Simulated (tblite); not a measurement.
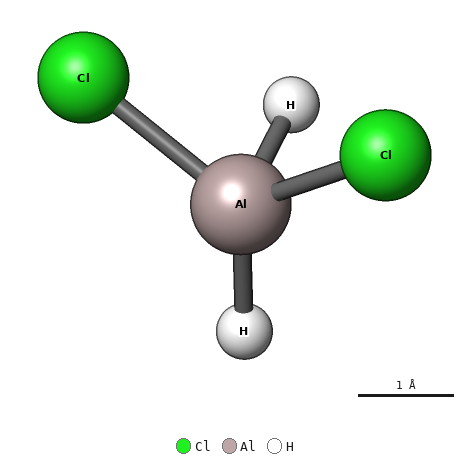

Figure 1. The input geometry (ball-and-stick view, seen at a tilt). Sticks mark near contacts. Bond lengths as drawn: Al–Cl 2.09 to 2.14 Å and Al–H 1.57 to 1.58 Å.

Geometry relaxation, with input and output: AlH2Cl2 (charge −1)

System: AlH2Cl2, charge −1, SMILES [Cl][AlH2-][Cl].
Method: GFN2-xTB geometry optimisation, gas phase (tblite 0.8.0).

Output:
```
step      E/eV     max force
  0    -314.65108    2.064
  1    -314.78015    1.768
  2    -315.35330    1.544
  3    -315.48722    1.292
  4    -315.57032    0.824
  5    -315.64256    0.697
  6    -315.68312    0.470
  7    -315.69751    0.441
  8    -315.71052    0.443
  9    -315.72217    0.216
 10    -315.72423    0.094
 11    -315.72463    0.079
 12    -315.72532    0.068
 13    -315.72599    0.084
 14    -315.72658    0.094
 15    -315.72693    0.075
 16    -315.72709    0.041
 17    -315.72718    0.027
 18    -315.72724    0.031
 19    -315.72731    0.044
 20    -315.72743    0.050
 21    -315.72756    0.039
 22    -315.72763    0.016
 23    -315.72765    0.005
```

Trajectory as extended XYZ (Å, eV, eV/Å), 24 frames, from step=0 to step=23:
```
5
Properties=species:S:1:pos:R:3:forces:R:3 step=0 energy=-314.65108
Cl   -1.7722   -0.9520   -0.0104   -0.2980   0.0500   0.8200
Al   -0.0069    0.1615   -0.0363    0.6650  -0.5990  -1.8600
Cl    1.8374   -0.9127    0.0188    0.2610   0.0420   1.3730
H    -0.0156    1.7323   -0.0606   -0.0940   0.0470   0.8210
H     0.2148   -0.1869   -1.5582   -0.5340   0.4600  -1.1540
5
Properties=species:S:1:pos:R:3:forces:R:3 step=1 energy=-314.78015
Cl   -1.7765   -0.9512    0.0013   -0.1980   0.0910   0.7750
Al    0.0026    0.1530   -0.0628    0.4950  -0.4750  -1.6300
Cl    1.8412   -0.9121    0.0384    0.2290   0.0450   1.2650
H    -0.0170    1.7330   -0.0488   -0.0770  -0.0540   0.7740
H     0.2072   -0.1804   -1.5747   -0.4500   0.3930  -1.1840
5
Properties=species:S:1:pos:R:3:forces:R:3 step=2 energy=-315.35330
Cl   -1.7993   -0.9414    0.0884    0.4480   0.3070   0.3640
Al    0.0591    0.0989   -0.2469   -0.3700   0.1480   0.2830
Cl    1.8670   -0.9071    0.1807   -0.0990   0.1400   0.5720
H    -0.0257    1.7276    0.0382    0.0580  -0.6280   0.3240
H     0.1563   -0.1359   -1.7071   -0.0380   0.0320  -1.5430
5
Properties=species:S:1:pos:R:3:forces:R:3 step=3 energy=-315.48722
Cl   -1.8016   -0.9309    0.1365    0.6790   0.3510   0.1300
Al    0.0792    0.0759   -0.3282   -0.4900   0.2140   0.8750
Cl    1.8772   -0.9019    0.2590   -0.3580   0.2390   0.2230
H    -0.0286    1.7132    0.0854    0.1200  -0.7890   0.0630
H     0.1313   -0.1141   -1.7993    0.0480  -0.0150  -1.2910
5
Properties=species:S:1:pos:R:3:forces:R:3 step=4 energy=-315.57032
Cl   -1.7912   -0.9185    0.1678    0.7080   0.3240   0.0150
Al    0.0842    0.0645   -0.3629   -0.4350   0.1740   0.6780
Cl    1.8765   -0.8942    0.3108   -0.4860   0.2810   0.0260
H    -0.0283    1.6908    0.1149    0.1400  -0.7960  -0.0690
H     0.1163   -0.1005   -1.8773    0.0730   0.0170  -0.6500
5
Properties=species:S:1:pos:R:3:forces:R:3 step=5 energy=-315.64256
Cl   -1.7668   -0.9019    0.1907    0.5480   0.2240  -0.0080
Al    0.0777    0.0603   -0.3723   -0.2510   0.1310   0.1970
Cl    1.8642   -0.8818    0.3488   -0.5020   0.2700  -0.0760
H    -0.0247    1.6557    0.1345    0.1290  -0.6760  -0.1130
H     0.1070   -0.0901   -1.9484    0.0760   0.0510   0.0000
5
Properties=species:S:1:pos:R:3:forces:R:3 step=6 energy=-315.68312
Cl   -1.7382   -0.8868    0.2016    0.2370   0.0670   0.0530
Al    0.0654    0.0631   -0.3655    0.0190   0.0910  -0.2460
Cl    1.8443   -0.8682    0.3654   -0.4110   0.2140  -0.0760
H    -0.0191    1.6185    0.1408    0.0970  -0.4430  -0.0750
H     0.1051   -0.0844   -1.9890    0.0580   0.0710   0.3430
5
Properties=species:S:1:pos:R:3:forces:R:3 step=7 energy=-315.69751
Cl   -1.7216   -0.8792    0.2067    0.0390  -0.0310   0.0950
Al    0.0600    0.0667   -0.3649    0.1420   0.0470  -0.4150
Cl    1.8281   -0.8586    0.3703   -0.3030   0.1560  -0.0500
H    -0.0149    1.5945    0.1417    0.0770  -0.2490  -0.0360
H     0.1058   -0.0811   -2.0004    0.0460   0.0780   0.4060
5
Properties=species:S:1:pos:R:3:forces:R:3 step=8 energy=-315.71052
Cl   -1.7093   -0.8746    0.2127   -0.0690  -0.0840   0.1040
Al    0.0594    0.0700   -0.3738    0.1330  -0.0150  -0.4220
Cl    1.8107   -0.8486    0.3732   -0.1650   0.0830  -0.0180
H    -0.0104    1.5725    0.1419    0.0610  -0.0610  -0.0080
H     0.1071   -0.0771   -2.0007    0.0400   0.0770   0.3440
5
Properties=species:S:1:pos:R:3:forces:R:3 step=9 energy=-315.72217
Cl   -1.7014   -0.8731    0.2204   -0.0680  -0.0810   0.0700
Al    0.0629    0.0719   -0.3942   -0.0140  -0.0670  -0.2050
Cl    1.7921   -0.8382    0.3752   -0.0060  -0.0030   0.0180
H    -0.0052    1.5532    0.1420    0.0470   0.0880  -0.0040
H     0.1090   -0.0715   -1.9900    0.0410   0.0630   0.1220
5
Properties=species:S:1:pos:R:3:forces:R:3 step=10 energy=-315.72423
Cl   -1.7029   -0.8751    0.2230   -0.0130  -0.0520   0.0410
Al    0.0646    0.0705   -0.4039   -0.0800  -0.0440  -0.0210
Cl    1.7898   -0.8371    0.3758    0.0040  -0.0110   0.0130
H    -0.0038    1.5532    0.1421    0.0460   0.0570  -0.0280
H     0.1098   -0.0693   -1.9836    0.0430   0.0510  -0.0050
5
Properties=species:S:1:pos:R:3:forces:R:3 step=11 energy=-315.72463
Cl   -1.7041   -0.8765    0.2237   -0.0010  -0.0450   0.0350
Al    0.0637    0.0694   -0.4053   -0.0720  -0.0250   0.0190
Cl    1.7905   -0.8377    0.3759   -0.0120  -0.0050   0.0060
H    -0.0031    1.5554    0.1416    0.0440   0.0290  -0.0360
H     0.1105   -0.0683   -1.9826    0.0400   0.0460  -0.0240
5
Properties=species:S:1:pos:R:3:forces:R:3 step=12 energy=-315.72532
Cl   -1.7055   -0.8797    0.2257    0.0040  -0.0390   0.0290
Al    0.0603    0.0673   -0.4066   -0.0310   0.0100   0.0600
Cl    1.7905   -0.8384    0.3761   -0.0380   0.0040  -0.0030
H    -0.0007    1.5587    0.1398    0.0350  -0.0110  -0.0440
H     0.1128   -0.0657   -1.9817    0.0310   0.0360  -0.0420
5
Properties=species:S:1:pos:R:3:forces:R:3 step=13 energy=-315.72599
Cl   -1.7059   -0.8838    0.2290   -0.0050  -0.0370   0.0250
Al    0.0556    0.0654   -0.4072    0.0200   0.0400   0.0710
Cl    1.7885   -0.8383    0.3764   -0.0510   0.0050  -0.0070
H     0.0031    1.5605    0.1368    0.0190  -0.0320  -0.0430
H     0.1162   -0.0616   -1.9818    0.0160   0.0250  -0.0460
5
Properties=species:S:1:pos:R:3:forces:R:3 step=14 energy=-315.72658
Cl   -1.7055   -0.8883    0.2334   -0.0160  -0.0350   0.0200
Al    0.0509    0.0644   -0.4070    0.0610   0.0520   0.0500
Cl    1.7844   -0.8375    0.3770   -0.0450  -0.0030  -0.0040
H     0.0076    1.5603    0.1331    0.0010  -0.0280  -0.0330
H     0.1200   -0.0568   -1.9832   -0.0010   0.0140  -0.0330
5
Properties=species:S:1:pos:R:3:forces:R:3 step=15 energy=-315.72693
Cl   -1.7050   -0.8914    0.2367   -0.0150  -0.0270   0.0140
Al    0.0490    0.0648   -0.4065    0.0610   0.0410   0.0160
Cl    1.7806   -0.8367    0.3776   -0.0250  -0.0150   0.0040
H     0.0106    1.5590    0.1304   -0.0100  -0.0070  -0.0210
H     0.1223   -0.0534   -1.9850   -0.0110   0.0090  -0.0140
5
Properties=species:S:1:pos:R:3:forces:R:3 step=16 energy=-315.72709
Cl   -1.7049   -0.8932    0.2385    0.0000  -0.0160   0.0060
Al    0.0494    0.0657   -0.4060    0.0350   0.0200  -0.0060
Cl    1.7783   -0.8366    0.3781   -0.0090  -0.0220   0.0110
H     0.0116    1.5580    0.1289   -0.0130   0.0110  -0.0120
H     0.1231   -0.0517   -1.9863   -0.0140   0.0070   0.0020
5
Properties=species:S:1:pos:R:3:forces:R:3 step=17 energy=-315.72718
Cl   -1.7051   -0.8942    0.2392    0.0170  -0.0060   0.0000
Al    0.0505    0.0665   -0.4057    0.0090   0.0050  -0.0120
Cl    1.7776   -0.8372    0.3786   -0.0020  -0.0240   0.0130
H     0.0116    1.5582    0.1282   -0.0120   0.0180  -0.0090
H     0.1229   -0.0511   -1.9869   -0.0130   0.0080   0.0080
5
Properties=species:S:1:pos:R:3:forces:R:3 step=18 energy=-315.72724
Cl   -1.7051   -0.8951    0.2395    0.0310   0.0020  -0.0050
Al    0.0515    0.0672   -0.4057   -0.0100  -0.0040  -0.0090
Cl    1.7774   -0.8383    0.3791   -0.0010  -0.0220   0.0120
H     0.0112    1.5589    0.1275   -0.0090   0.0160  -0.0080
H     0.1225   -0.0506   -1.9870   -0.0100   0.0080   0.0100
5
Properties=species:S:1:pos:R:3:forces:R:3 step=19 energy=-315.72731
Cl   -1.7045   -0.8963    0.2400    0.0420   0.0100  -0.0090
Al    0.0525    0.0678   -0.4059   -0.0250  -0.0110  -0.0020
Cl    1.7769   -0.8400    0.3799   -0.0030  -0.0170   0.0100
H     0.0107    1.5603    0.1264   -0.0070   0.0110  -0.0070
H     0.1218   -0.0496   -1.9870   -0.0070   0.0070   0.0080
5
Properties=species:S:1:pos:R:3:forces:R:3 step=20 energy=-315.72743
Cl   -1.7025   -0.8982    0.2408    0.0460   0.0160  -0.0110
Al    0.0536    0.0688   -0.4063   -0.0330  -0.0150   0.0080
Cl    1.7757   -0.8431    0.3815   -0.0070  -0.0090   0.0050
H     0.0099    1.5624    0.1242   -0.0030   0.0040  -0.0050
H     0.1209   -0.0477   -1.9868   -0.0030   0.0040   0.0040
5
Properties=species:S:1:pos:R:3:forces:R:3 step=21 energy=-315.72756
Cl   -1.6990   -0.9003    0.2418    0.0350   0.0150  -0.0090
Al    0.0540    0.0697   -0.4067   -0.0270  -0.0130   0.0140
Cl    1.7735   -0.8467    0.3837   -0.0090   0.0000  -0.0010
H     0.0091    1.5646    0.1213    0.0000  -0.0020  -0.0020
H     0.1197   -0.0451   -1.9867    0.0000   0.0010  -0.0020
5
Properties=species:S:1:pos:R:3:forces:R:3 step=22 energy=-315.72763
Cl   -1.6959   -0.9012    0.2424    0.0140   0.0070  -0.0040
Al    0.0537    0.0701   -0.4069   -0.0100  -0.0070   0.0090
Cl    1.7717   -0.8486    0.3850   -0.0070   0.0040  -0.0030
H     0.0088    1.5654    0.1196    0.0010  -0.0020   0.0010
H     0.1192   -0.0434   -1.9868    0.0020  -0.0020  -0.0030
5
Properties=species:S:1:pos:R:3:forces:R:3 step=23 energy=-315.72765
Cl   -1.6950   -0.9010    0.2425    0.0020   0.0010   0.0000
Al    0.0533    0.0699   -0.4068    0.0000  -0.0020   0.0020
Cl    1.7711   -0.8485    0.3851   -0.0040   0.0020  -0.0020
H     0.0089    1.5650    0.1195    0.0000   0.0010   0.0020
H     0.1192   -0.0432   -1.9870    0.0010  -0.0020  -0.0020
```

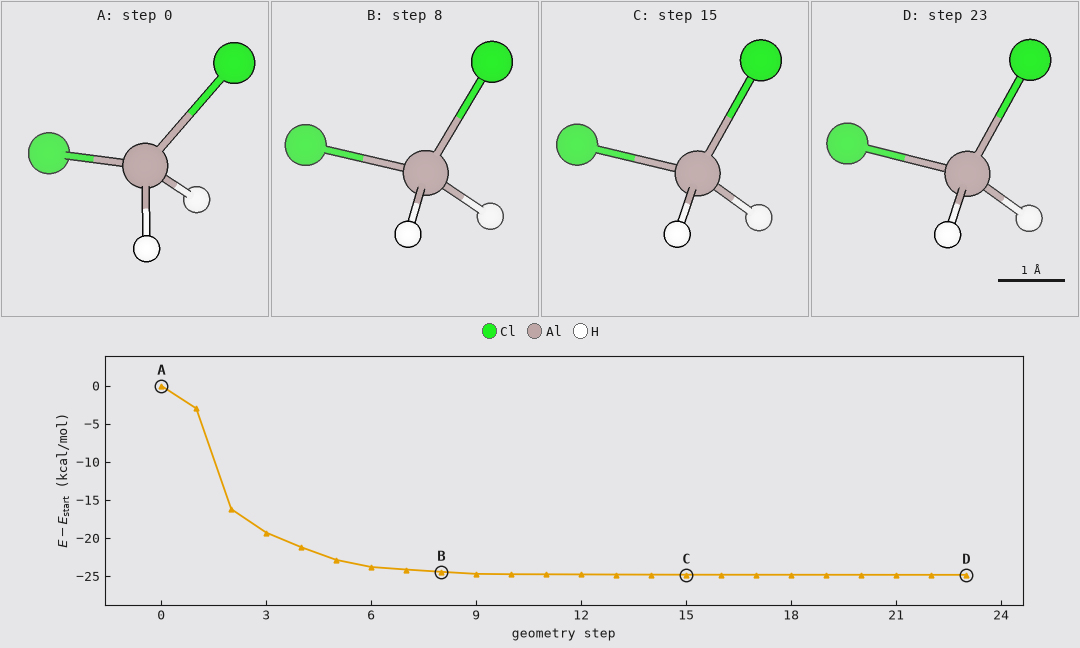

Figure 2. Frames of the relaxation (ball-and-stick view, seen at a tilt) above the curves, on which the letters mark them (steps are counted from 0).

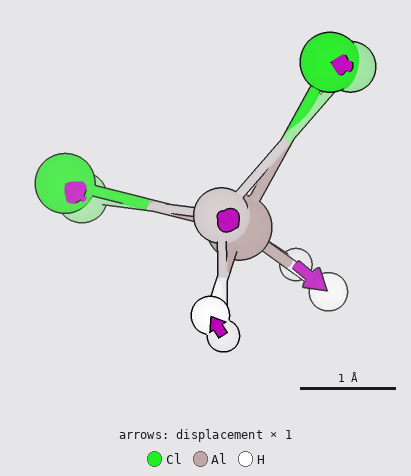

Figure 3. Start (faint) and end (solid) with the displacements as pink arrows, at true length (ball-and-stick view, seen at a tilt). The two geometries are laid on each other by the best rigid fit. The largest move after the best rigid fit is that of H5, 0.46 Å. By element the largest moves are H 0.46 Å, Al 0.39 Å, Cl 0.38 Å. Distances before and after: Al2–Cl3 2.135 → 2.103 Å, Cl1–Al2 2.087 → 2.103 Å, Al2–H4 1.571 → 1.586 Å, Al2–H5 1.577 → 1.586 Å. Among the angles that change: Cl3–Al2–H5 78.0° → 108.1°, Cl1–Al2–H5 90.7° → 108.0°, Cl1–Al2–H4 121.9° → 108.0°. After 23 geometry steps the energy has fallen by 24.8 kcal/mol. The largest force component goes from 1.9 to 0.004 eV/Å. (Atoms are counted from 1 in the order of the input.)

This output came from the following input.

Input file:
```
{"job": {"kind": "relax", "xc": "GFN2-xTB", "basis": "xTB"}, "charge": -1, "multiplicity": 1}
Cl    -1.772200    -0.952000    -0.010400
Al    -0.006900     0.161500    -0.036300
Cl     1.837400    -0.912700     0.018800
H     -0.015600     1.732300    -0.060600
H      0.214800    -0.186900    -1.558200
```

The first line tells a small driver script what to run in tblite; the rest is the geometry in Å.

Run as:
```bash
OMP_NUM_THREADS=1 python <driver script> task.json out
```

Summary:

```csv
quantity,value
outcome,converged
total energy,−315.7276 eV
hardware,"1 CPU thread, shared host"
peak memory,0.32 GiB
```

The GFN2-xTB geometry optimisation behind this (5 atoms in its input) needed 0.25 s of wall time on one thread of Intel Xeon Platinum 8259CL. The machine was shared with other jobs, which can slow a run.
